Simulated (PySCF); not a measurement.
Run report: GaBr4 (charge −1), spin–spin coupling calculation

The run: spin–spin coupling calculation of GaBr4, charge −1. Method and program: B3LYP/pcJ-1 Br:pcSseg-1 Ga:pcSseg-1 indirect spin-spin coupling, non-relativistic, gas phase (PySCF 2.14.0).

The geometry comes from this level: PBE0-D3(BJ)/def2-SVP.

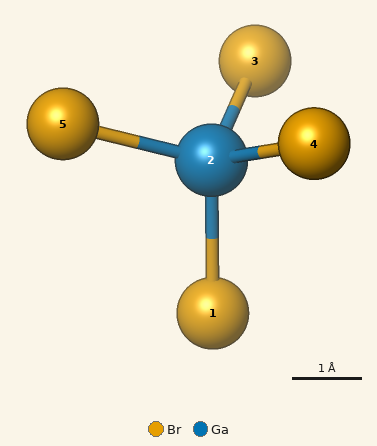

Figure 1. The input geometry (ball-and-stick view, seen at an oblique angle; atoms are numbered from 1 in the order of the input). Sticks mark near contacts.

## Input file
```
{"job": {"kind": "j", "xc": "B3LYP", "basis": "pcJ-1"}, "charge": -1, "multiplicity": 1}
Br    -1.841314    -0.928195    -1.139232
Ga    -0.002562     0.010377    -0.007224
Br    -0.338136     2.320815     0.310570
Br     1.954217    -0.325444    -1.267854
Br     0.245045    -1.071854     2.069380
```

The first line tells a small driver script what to run in PySCF; the rest is the geometry in Å.

## Output
```
coarse grid: 36744 points
cycle   1  E = -12220.5765341123  dE = -5.108e+00  |g| = 1.749e+00  |ddm| = 2.896e+00
cycle   2  E = -12220.4968398024  dE =  7.969e-02  |g| = 1.479e+00  |ddm| = 1.454e+00
cycle   3  E = -12220.6768427561  dE = -1.800e-01  |g| = 5.262e-01  |ddm| = 1.226e+00
cycle   4  E = -12220.7128523029  dE = -3.601e-02  |g| = 8.388e-02  |ddm| = 4.084e-01
cycle   5  E = -12220.7137758775  dE = -9.236e-04  |g| = 1.929e-02  |ddm| = 8.616e-02
cycle   6  E = -12220.7138823900  dE = -1.065e-04  |g| = 2.879e-03  |ddm| = 2.673e-02
cycle   7  E = -12220.7138849665  dE = -2.577e-06  |g| = 6.958e-04  |ddm| = 3.930e-03
final grid: 65592 points
cycle   8  E = -12220.7137304265  dE = -1.001e-07  |g| = 7.877e-04  |ddm| = 2.159e-03
cycle   9  E = -12220.7137303456  dE =  8.090e-08  |g| = 9.715e-04  |ddm| = 1.764e-03
cycle  10  E = -12220.7137305436  dE = -1.980e-07  |g| = 2.171e-04  |ddm| = 1.018e-03
cycle  11  E = -12220.7137305498  dE = -6.194e-09  |g| = 1.222e-05  |ddm| = 1.636e-04
cycle  12  E = -12220.7137305499  dE = -8.185e-11  |g| = 4.444e-06  |ddm| = 2.386e-05
converged SCF energy = -12220.7137305499
```

## Outcome

| quantity | value |
| --- | --- |
| outcome | refused by the program |
| total energy | −12220.713731 hartree |
| HOMO | −3.56 eV |
| LUMO | 2.82 eV |
| hardware | 1 CPU thread, shared host |

## Diagnosis

The field converged, but a later step was refused: “no nucleus to couple” Spin–orbit coupling is left out, which matters for the heavy atoms.

Time and hardware: the PySCF run behind this (5 atoms in its input) lasted 21 s of wall time on one thread (processor not recorded).
